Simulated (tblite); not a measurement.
# CBrF$_{3}$ (charge +1): geometry relaxation

CBrF$_{3}$, charge +1, multiplicity 2, computed with GFN2-xTB geometry optimisation, gas phase (tblite 0.8.0).

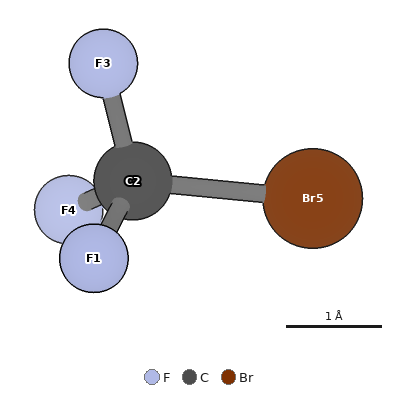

**Figure 1.** The structure as given in the input (ball-and-stick view, seen at a tilt; atoms are numbered from 1 in the order of the input). Bond lengths as drawn: Br–C 1.93 Å and C–F 1.31 to 1.32 Å.

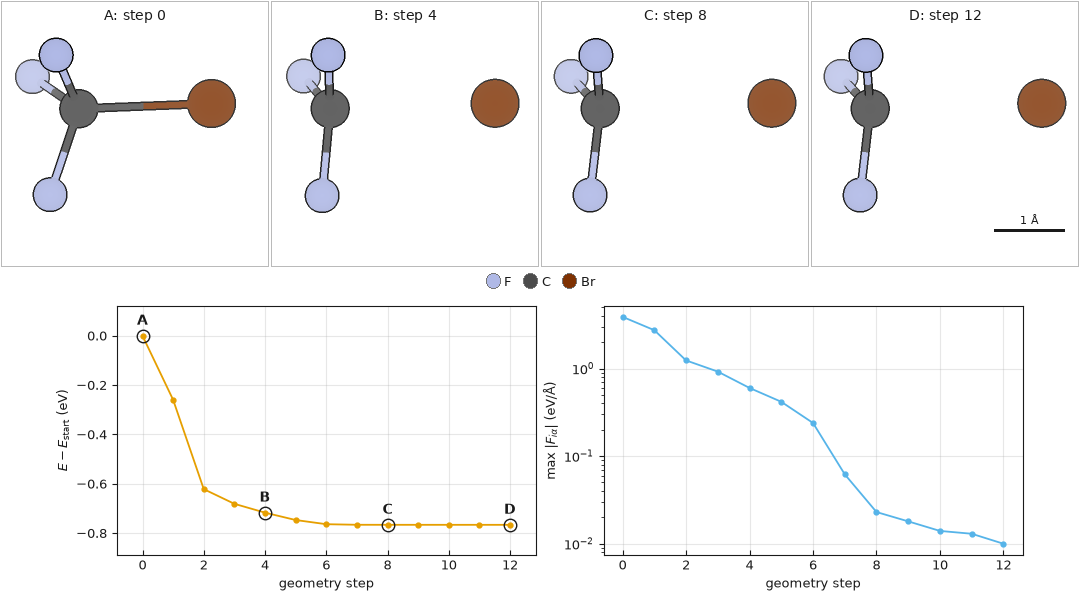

**Figure 2.** Frames of the relaxation (ball-and-stick view, seen at a tilt) above the curves, on which the letters mark them (steps are counted from 0).

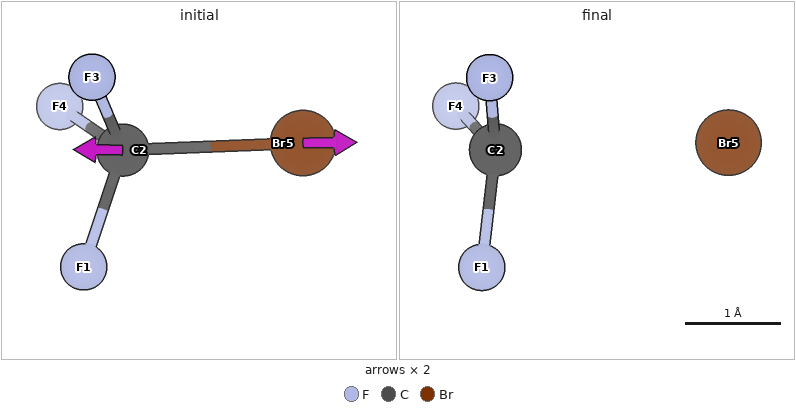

**Figure 3.** Before (left) and after (right) the relaxation, at one scale (ball-and-stick view, seen at a tilt). The pink arrows give the displacements, magnified 2 times. The energy falls by 0.766 eV in 12 geometry steps. Largest force component: 3.9 eV/Å at the start, 0.01 eV/Å at the end. The largest move after the best rigid fit is that of Br5, 0.29 Å. By element the largest moves are Br 0.29 Å, C 0.27 Å, F 0.03 Å. Distances before and after: C2–Br5 1.932 → 2.493 Å, C2–F4 1.325 → 1.262 Å, C2–F3 1.313 → 1.262 Å. Bonds break: C2–Br5 (1.93 → 2.49 Å). Among the angles that change: F1–C2–F4 107.3° → 117.3°, F1–C2–F3 110.0° → 117.3°. (Atoms are counted from 1 in the order of the input.)

The input that produced these results follows, with the program's output.

The input
```
{"job": {"kind": "relax", "xc": "GFN2-xTB", "basis": "xTB"}, "charge": 1, "multiplicity": 2}
F      0.462300    -0.236700    -1.281100
C      0.099300     0.041200    -0.048900
F      0.265000     1.321000     0.190900
F      0.923600    -0.606900     0.760600
Br    -1.717400    -0.509800     0.309800
```

The first line tells a small driver script what to run in tblite; the rest is the geometry in Å.

Run as:
```bash
OMP_NUM_THREADS=1 python <driver script> task.json out
```

Log
```
step      E/eV     max force
  0    -537.80829    4.032
  1    -538.06793    2.822
  2    -538.42983    1.298
  3    -538.48931    0.968
  4    -538.52512    0.629
  5    -538.55497    0.583
  6    -538.57192    0.275
  7    -538.57424    0.089
  8    -538.57438    0.025
  9    -538.57441    0.021
 10    -538.57443    0.015
 11    -538.57445    0.014
 12    -538.57446    0.010
```

Trajectory as extended XYZ (Å, eV, eV/Å), 13 frames, from step=0 to step=12
```
5
Properties=species:S:1:pos:R:3:forces:R:3 step=0 energy=-537.80829
F     0.4623   -0.2367   -1.2811   -0.7800   0.0950   0.4820
C     0.0993    0.0412   -0.0489    3.8880   0.9380  -0.5090
F     0.2650    1.3210    0.1909   -0.6940  -0.4240  -0.1920
F     0.9236   -0.6069    0.7606   -0.7930  -0.1270  -0.0650
Br   -1.7174   -0.5098    0.3098   -1.6200  -0.4820   0.2850
5
Properties=species:S:1:pos:R:3:forces:R:3 step=1 energy=-538.06793
F     0.4512   -0.2354   -1.2742   -0.4210  -0.0030  -0.1020
C     0.1548    0.0546   -0.0562    2.7380   0.6320  -0.2650
F     0.2551    1.3150    0.1882   -0.4340   0.1140  -0.0930
F     0.9122   -0.6087    0.7597   -0.2950  -0.2800   0.1850
Br   -1.7405   -0.5167    0.3139   -1.5880  -0.4640   0.2750
5
Properties=species:S:1:pos:R:3:forces:R:3 step=2 energy=-538.42983
F     0.4262   -0.2349   -1.2763    0.3410  -0.1020  -0.8210
C     0.3099    0.0907   -0.0720   -0.2380   0.2440  -0.1280
F     0.2300    1.3180    0.1825    0.2420   0.7580   0.0530
F     0.8933   -0.6229    0.7683    0.8920  -0.5590   0.7050
Br   -1.8267   -0.5419    0.3288   -1.2370  -0.3420   0.1910
5
Properties=species:S:1:pos:R:3:forces:R:3 step=3 energy=-538.48931
F     0.4255   -0.2361   -1.2876    0.3840   0.0450  -0.2710
C     0.3405    0.1028   -0.0781   -0.2910  -0.2350   0.1580
F     0.2281    1.3286    0.1819    0.3670   0.3630  -0.0060
F     0.9021   -0.6341    0.7803    0.4620   0.0870  -0.0250
Br   -1.8634   -0.5524    0.3348   -0.9220  -0.2590   0.1440
5
Properties=species:S:1:pos:R:3:forces:R:3 step=4 energy=-538.52512
F     0.4314   -0.2352   -1.2964    0.3230   0.1500   0.2350
C     0.3589    0.1051   -0.0784   -0.3890  -0.0190   0.0020
F     0.2335    1.3396    0.1809    0.3870  -0.2340  -0.0930
F     0.9133   -0.6366    0.7839    0.2780   0.2680  -0.2340
Br   -1.9043   -0.5640    0.3414   -0.6000  -0.1650   0.0900
5
Properties=species:S:1:pos:R:3:forces:R:3 step=5 energy=-538.55497
F     0.4433   -0.2313   -1.2987    0.1880   0.1320   0.3520
C     0.3630    0.1080   -0.0797   -0.1550  -0.1660   0.0910
F     0.2463    1.3429    0.1780    0.2580  -0.2980  -0.0660
F     0.9295   -0.6341    0.7832   -0.0090   0.4080  -0.4170
Br   -1.9494   -0.5767    0.3485   -0.2810  -0.0770   0.0390
5
Properties=species:S:1:pos:R:3:forces:R:3 step=6 energy=-538.57192
F     0.4562   -0.2265   -1.2961    0.0410   0.0470   0.2320
C     0.3617    0.1061   -0.0784   -0.0350   0.0100  -0.0200
F     0.2608    1.3423    0.1752    0.0860  -0.2390  -0.0190
F     0.9426   -0.6254    0.7761   -0.0470   0.1900  -0.1930
Br   -1.9885   -0.5876    0.3546   -0.0440  -0.0080   0.0000
5
Properties=species:S:1:pos:R:3:forces:R:3 step=7 energy=-538.57424
F     0.4603   -0.2250   -1.2929   -0.0030  -0.0140   0.0470
C     0.3593    0.1059   -0.0784    0.0100  -0.0130  -0.0020
F     0.2658    1.3393    0.1745    0.0090  -0.0420   0.0230
F     0.9459   -0.6210    0.7722   -0.0240   0.0620  -0.0590
Br   -1.9985   -0.5903    0.3560    0.0090   0.0070  -0.0090
5
Properties=species:S:1:pos:R:3:forces:R:3 step=8 energy=-538.57438
F     0.4603   -0.2252   -1.2921   -0.0070  -0.0210   0.0030
C     0.3584    0.1055   -0.0784   -0.0020   0.0090  -0.0100
F     0.2661    1.3385    0.1749   -0.0010  -0.0090   0.0230
F     0.9457   -0.6200    0.7713    0.0050   0.0150  -0.0080
Br   -1.9977   -0.5900    0.3557    0.0050   0.0060  -0.0090
5
Properties=species:S:1:pos:R:3:forces:R:3 step=9 energy=-538.57441
F     0.4601   -0.2257   -1.2919   -0.0060  -0.0180  -0.0080
C     0.3579    0.1055   -0.0785    0.0000   0.0030  -0.0050
F     0.2659    1.3382    0.1755   -0.0030   0.0070   0.0180
F     0.9454   -0.6196    0.7710    0.0110   0.0040   0.0020
Br   -1.9964   -0.5896    0.3553   -0.0020   0.0040  -0.0070
5
Properties=species:S:1:pos:R:3:forces:R:3 step=10 energy=-538.57443
F     0.4597   -0.2264   -1.2919   -0.0060  -0.0100  -0.0080
C     0.3576    0.1055   -0.0787    0.0010   0.0020  -0.0010
F     0.2657    1.3381    0.1762   -0.0030   0.0070   0.0090
F     0.9455   -0.6192    0.7708    0.0140  -0.0010   0.0060
Br   -1.9957   -0.5892    0.3550   -0.0060   0.0020  -0.0060
5
Properties=species:S:1:pos:R:3:forces:R:3 step=11 energy=-538.57445
F     0.4595   -0.2271   -1.2920   -0.0060  -0.0010  -0.0020
C     0.3576    0.1057   -0.0789    0.0020  -0.0020   0.0030
F     0.2656    1.3381    0.1769   -0.0030   0.0040   0.0000
F     0.9459   -0.6188    0.7707    0.0130  -0.0030   0.0040
Br   -1.9958   -0.5891    0.3546   -0.0050   0.0020  -0.0060
5
Properties=species:S:1:pos:R:3:forces:R:3 step=12 energy=-538.57446
F     0.4592   -0.2275   -1.2920   -0.0060   0.0040   0.0030
C     0.3579    0.1058   -0.0789    0.0020  -0.0030   0.0060
F     0.2656    1.3381    0.1773   -0.0030  -0.0010  -0.0050
F     0.9465   -0.6186    0.7707    0.0100  -0.0020   0.0010
Br   -1.9965   -0.5890    0.3544   -0.0030   0.0020  -0.0050
```

Results in brief

- outcome: converged
- total energy: −538.5745 eV
- hardware: 1 CPU thread, shared host
- peak memory: 0.37 GiB

The bonding changed during the run.

Cost: the GFN2-xTB geometry optimisation behind this (5 atoms in its input) took 0.05 s on one thread of Arm Neoverse V1. The machine was shared with other jobs, which can slow a run.
